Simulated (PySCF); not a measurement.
# CH8F3NSi3: a tour of settings

Aim: see how CH8F3NSi3 (`N[Si]([SiH3])([SiH3])C(F)(F)F`) answers to the choice of functional, basis, grid and SCF options, and what happens with inputs that are wrong on purpose.

Computed with PySCF 2.14.0, with density-fitted response routines of our own, on a single molecule, in the gas phase or a continuum. Atoms count from 0, in the outputs and in this text.

### 1 Starting geometry

16 atoms, charge 0, multiplicity 1; geometry from: GFN2-xTB.

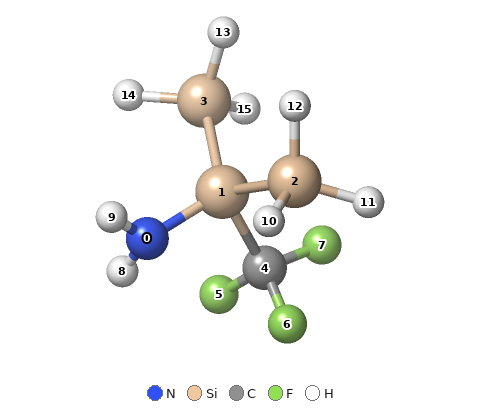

The starting geometry (nitrogen blue, silicon light orange, carbon grey, fluorine green, hydrogen white), atoms numbered.

### 2 Spin-spin couplings: PBE0/SBKJC-VDZ

The job: settings as JSON, then the geometry in Å.

```
{"job": {"kind": "j", "xc": "PBE0", "basis": "SBKJC-VDZ", "scf": {"conv": 0.01, "max_cycle": 82}}, "charge": 0, "multiplicity": 1}
N     -0.946457    -0.479337     1.598782
Si     0.021847    -0.024070     0.238432
Si     1.585229    -1.720655    -0.086172
Si     0.503758     2.260518     0.043349
C     -1.357073    -0.301703    -1.125006
F     -2.510281     0.348032    -0.841600
F     -1.697332    -1.594338    -1.306760
F     -0.972455     0.151796    -2.342520
H     -1.920380    -0.220489     1.645358
H     -0.554545    -0.509098     2.525305
H      1.376859    -2.888849     0.773288
H      1.648674    -2.193563    -1.469653
H      2.906692    -1.178110     0.255890
H      1.954122     2.457902     0.149631
H     -0.100107     3.031680     1.138845
H      0.053851     2.869228    -1.208581
```

Level: PBE0/SBKJC-VDZ indirect spin-spin coupling, non-relativistic, gas phase.

Started as:

```console
> OMP_NUM_THREADS=1 python probes_run.py task.json out
```

One launch serves the whole session: the jobs run in the order shown.

Log:

```text
final grid: 135768 points
cycle   1  E = -97.5663713084  dE =  1.323e+00  |g| = 4.973e+00  |ddm| = 2.194e+01
cycle   2  E = -66.5187408976  dE =  3.105e+01  |g| = 6.847e+00  |ddm| = 2.436e+01
cycle   3  E = -77.7208348470  dE = -1.120e+01  |g| = 6.790e+00  |ddm| = 3.147e+01
cycle   4  E = -102.9674938090  dE = -2.525e+01  |g| = 1.958e+00  |ddm| = 2.797e+01
cycle   5  E = -103.9807487582  dE = -1.013e+00  |g| = 1.127e+00  |ddm| = 4.815e+00
cycle   6  E = -104.2222269526  dE = -2.415e-01  |g| = 3.695e-01  |ddm| = 1.316e+00
cycle   7  E = -104.2490500576  dE = -2.682e-02  |g| = 1.195e-01  |ddm| = 4.350e-01
cycle   8  E = -104.2520188598  dE = -2.969e-03  |g| = 3.080e-02  |ddm| = 1.504e-01
converged SCF energy = -104.2520188598

Indirect spin-spin couplings (Hz)
  i      j    bonds     total        FC       PSO       DSO        SD
  0 N    1 Si   1      0.047     0.000     0.009     0.036     0.002
  0 N    2 Si   2      0.008    -0.000     0.003     0.006    -0.000
  0 N    3 Si   2      0.011    -0.000    -0.005     0.005     0.011
  0 N    4 C    2     -0.033    -0.000    -0.012    -0.029     0.009
  0 N    5 F    3      0.213    -0.000     0.225    -0.042     0.030
  0 N    6 F    3      0.081    -0.000     0.080    -0.028     0.029
  0 N    7 F    3     -0.010    -0.000     0.013     0.035    -0.059
  0 N    8 H    1     -2.547    -0.004    -1.836    -0.301    -0.406
  0 N    9 H    1     -2.712    -0.001    -2.007    -0.283    -0.421
  0 N   10 H    3     -0.047     0.000    -0.029    -0.020     0.001
  0 N   11 H    3     -0.011     0.000    -0.023     0.016    -0.004
  0 N   12 H    3     -0.025     0.000    -0.036     0.005     0.006
  0 N   13 H    3     -0.012     0.000    -0.010     0.007    -0.009
  0 N   14 H    3      0.009     0.000     0.024    -0.019     0.003
  0 N   15 H    3     -0.003     0.000    -0.010     0.015    -0.009
  1 Si   2 Si   1      0.041     0.000    -0.015     0.045     0.011
  1 Si   3 Si   1      0.041     0.000    -0.014     0.045     0.010
  1 Si   4 C    1     -0.292     0.000    -0.028    -0.143    -0.122
  1 Si   5 F    2     -0.036    -0.000     0.057    -0.090    -0.003
  1 Si   6 F    2     -0.077     0.000     0.062    -0.089    -0.050
  1 Si   7 F    2      0.087     0.000     0.143    -0.101     0.045
  1 Si   8 H    2      0.121     0.000    -0.038     0.167    -0.009
  1 Si   9 H    2      0.110     0.000    -0.055     0.190    -0.025
  1 Si  10 H    2     -0.044     0.000     0.012    -0.049    -0.006
  1 Si  11 H    2     -0.054    -0.000     0.016    -0.061    -0.008
  1 Si  12 H    2     -0.063     0.000     0.016    -0.069    -0.011
  1 Si  13 H    2     -0.061    -0.000     0.016    -0.067    -0.010
  1 Si  14 H    2     -0.051     0.000     0.014    -0.058    -0.008
  1 Si  15 H    2     -0.049     0.000     0.016    -0.057    -0.008
  2 Si   3 Si   2      0.004     0.000     0.001     0.005    -0.001
  2 Si   4 C    2     -0.045     0.000    -0.015    -0.036     0.006
  2 Si   5 F    3     -0.066    -0.000    -0.120     0.059    -0.006
  2 Si   6 F    3      0.003     0.000     0.052    -0.070     0.021
  2 Si   7 F    3     -0.041     0.000    -0.033    -0.029     0.021
  2 Si   8 H    3      0.084    -0.000    -0.053     0.133     0.004
  2 Si   9 H    3      0.007     0.000    -0.011     0.016     0.002
  2 Si  10 H    1     -0.126     0.000     0.094    -0.171    -0.051
  2 Si  11 H    1     -0.134     0.001     0.096    -0.180    -0.051
  2 Si  12 H    1     -0.123     0.001     0.087    -0.164    -0.047
  2 Si  13 H    3     -0.018     0.000     0.005    -0.023    -0.000
  2 Si  14 H    3      0.009    -0.000    -0.020     0.028     0.000
  2 Si  15 H    3      0.007    -0.000    -0.014     0.019     0.002
  3 Si   4 C    2     -0.044     0.000    -0.015    -0.037     0.009
  3 Si   5 F    3     -0.047     0.000    -0.022    -0.048     0.023
  3 Si   6 F    3     -0.075     0.000    -0.135     0.063    -0.004
  3 Si   7 F    3     -0.002     0.000     0.044    -0.063     0.018
  3 Si   8 H    3      0.014     0.000    -0.014     0.026     0.002
  3 Si   9 H    3      0.025    -0.000    -0.016     0.038     0.003
  3 Si  10 H    3      0.010    -0.000    -0.022     0.032    -0.001
  3 Si  11 H    3      0.003     0.000    -0.011     0.012     0.002
  3 Si  12 H    3     -0.018     0.000     0.005    -0.023    -0.000
  3 Si  13 H    1     -0.124     0.001     0.087    -0.165    -0.047
  3 Si  14 H    1     -0.127     0.001     0.091    -0.171    -0.047
  3 Si  15 H    1     -0.140     0.000     0.096    -0.186    -0.051
  4 C    5 F    1    -16.327    -0.000   -25.210     1.506     7.376
  4 C    6 F    1    -19.720    -0.000   -27.986     1.514     6.752
  4 C    7 F    1    -15.965    -0.000   -25.503     1.491     8.048
  4 C    8 H    3      0.267     0.000     0.049     0.218         -
  4 C    9 H    3      0.032    -0.000     0.181    -0.149         -
  4 C   10 H    3      0.106     0.000     0.058     0.049         -
  4 C   11 H    3      0.144    -0.001     0.021     0.124         -
  4 C   12 H    3      0.116    -0.000     0.082     0.034         -
  4 C   13 H    3      0.109    -0.001     0.075     0.034         -
  4 C   14 H    3      0.117    -0.000     0.065     0.052         -
  4 C   15 H    3      0.130    -0.001     0.012     0.119         -
  5 F    6 F    2     50.958     0.001    -1.703     0.772    51.888
  5 F    7 F    2     76.057     0.000    18.707     0.752    56.599
  5 F    9 H    4     -0.727     0.000     0.136    -0.759    -0.104
  5 F   15 H    4      0.248    -0.000     0.078     0.237    -0.067
  6 F    7 F    2     65.456     0.000     9.937     0.749    54.769
  6 F    8 H    4      0.247    -0.000     0.319     0.164    -0.235
  6 F    9 H    4     -0.572     0.000     0.267    -0.696    -0.144
  6 F   10 H    4     -0.209     0.000    -0.423     0.191     0.022
  7 F   13 H    4     -0.217    -0.001    -0.192     0.002    -0.026
  8 H    9 H    2     -9.285    -8.002     1.952    -3.235         -
  8 H   10 H    4     -0.707    -0.311     0.201    -0.597         -
  8 H   11 H    4      1.503     1.860     0.223    -0.579         -
  8 H   12 H    4     -0.614    -0.227     0.253    -0.640         -
  8 H   13 H    4     -0.322    -0.058     0.165    -0.428         -
  8 H   15 H    4     -0.500    -0.372     0.089    -0.217         -
  9 H   11 H    4     -0.354    -0.098     0.174    -0.430         -
  9 H   12 H    4     -0.174    -0.166     0.030    -0.038         -
  9 H   13 H    4     -0.252    -0.167     0.060    -0.144         -
  9 H   15 H    4     -0.573    -0.284     0.174    -0.464         -
 10 H   11 H    2     -6.309    -6.143     0.081    -0.247         -
 10 H   12 H    2     -6.471    -6.260     0.089    -0.300         -
 10 H   13 H    4     -0.190    -0.113     0.067    -0.145         -
 10 H   14 H    4      1.202     1.309     0.113    -0.220         -
 10 H   15 H    4     -0.234    -0.087     0.123    -0.270         -
 11 H   12 H    2     -8.349    -8.164     0.092    -0.277         -
 11 H   14 H    4     -0.465    -0.332     0.118    -0.252         -
 11 H   15 H    4      0.560     0.634     0.040    -0.115         -
 12 H   13 H    4      0.223     0.066    -0.119     0.276         -
 12 H   14 H    4     -0.278    -0.218     0.052    -0.112         -
 12 H   15 H    4     -0.240    -0.183     0.045    -0.102         -
 13 H   14 H    2     -7.838    -7.630     0.092    -0.300         -
 13 H   15 H    2     -7.363    -7.190     0.093    -0.266         -
 14 H   15 H    2     -6.502    -6.349     0.080    -0.233         -
```

It took 19 s on 1 thread of Arm Neoverse V1, shared host; peak memory 0.54 GiB.

A normal end doesn't make this result sound: the SCF threshold of 0.01 Eh is far too loose; the basis SBKJC-VDZ leaves the core to a potential or lacks core functions, which properties at the nuclei need.

### 3 Ultraviolet spectrum: PBE0/def2-SVPD

Same as in step 2 but for these lines:

```diff
@@ -1,2 +1,2 @@
-{"job": {"kind": "j", "xc": "PBE0", "basis": "SBKJC-VDZ", "scf": {"conv": 0.01, "max_cycle": 82}}, "charge": 0, "multiplicity": 1}
+{"job": {"kind": "uv", "xc": "PBE0", "basis": "def2-SVPD", "nstates": 25, "ntriplets": 2, "tda": false, "scf": {"aux": "cc-pvdz-ri", "diis": false, "max_cycle": 60}}, "charge": 0, "multiplicity": 1}
 N     -0.946457    -0.479337     1.598782
```

Level: TDDFT PBE0/def2-SVPD, vertical, gas phase, core orbitals frozen in the response.

Log:

```text
final grid: 135768 points
cycle   1  E = -1264.3083193342  dE =  6.330e-01  |g| = 8.484e-01  |ddm| = 4.927e+00
cycle   2  E = -1264.1486741172  dE =  1.596e-01  |g| = 1.288e+00  |ddm| = 1.960e+00
cycle   3  E = -1263.8911010949  dE =  2.576e-01  |g| = 1.721e+00  |ddm| = 2.574e+00
cycle   4  E = -1262.8381916261  dE =  1.053e+00  |g| = 2.931e+00  |ddm| = 4.167e+00
cycle   5  E = -1261.1184174128  dE =  1.720e+00  |g| = 3.902e+00  |ddm| = 6.762e+00
cycle   6  E = -1247.1259279562  dE =  1.399e+01  |g| = 7.493e+00  |ddm| = 1.583e+01
cycle   7  E = -1161.9797837743  dE =  8.515e+01  |g| = 1.559e+01  |ddm| = 1.548e+02
cycle   8  E = -1111.1233768058  dE =  5.086e+01  |g| = 2.194e+01  |ddm| = 1.550e+02
cycle   9  E = -1113.4849153391  dE = -2.362e+00  |g| = 1.885e+01  |ddm| = 3.866e+02
cycle  10  E = -1066.1187808547  dE =  4.737e+01  |g| = 2.303e+01  |ddm| = 3.898e+02
[... 40 cycles left out ...]
cycle  51  E = -525.4791312745  dE =  4.898e+02  |g| = 2.697e+01  |ddm| = 2.604e+02
cycle  52  E = -1015.2628140102  dE = -4.898e+02  |g| = 9.614e+00  |ddm| = 2.604e+02
cycle  53  E = -525.4791312499  dE =  4.898e+02  |g| = 2.697e+01  |ddm| = 2.604e+02
cycle  54  E = -1015.2628140075  dE = -4.898e+02  |g| = 9.614e+00  |ddm| = 2.604e+02
cycle  55  E = -525.4791312472  dE =  4.898e+02  |g| = 2.697e+01  |ddm| = 2.604e+02
cycle  56  E = -1015.2628140072  dE = -4.898e+02  |g| = 9.614e+00  |ddm| = 2.604e+02
cycle  57  E = -525.4791312470  dE =  4.898e+02  |g| = 2.697e+01  |ddm| = 2.604e+02
cycle  58  E = -1015.2628140072  dE = -4.898e+02  |g| = 9.614e+00  |ddm| = 2.604e+02
cycle  59  E = -525.4791312469  dE =  4.898e+02  |g| = 2.697e+01  |ddm| = 2.604e+02
cycle  60  E = -1015.2628140072  dE = -4.898e+02  |g| = 9.614e+00  |ddm| = 2.604e+02
SCF not converged, last energy = -1015.2628140072
```

Wall time 1.8 min (1 thread of Arm Neoverse V1, shared host); peak memory 0.77 GiB.

Why it failed: The SCF swings between two densities 489.78 Eh apart: plain iteration without DIIS overshoots. Cure: turn DIIS on. Numbers printed on the way are no properties of the molecule.

(Continued in part 2 of 3.)
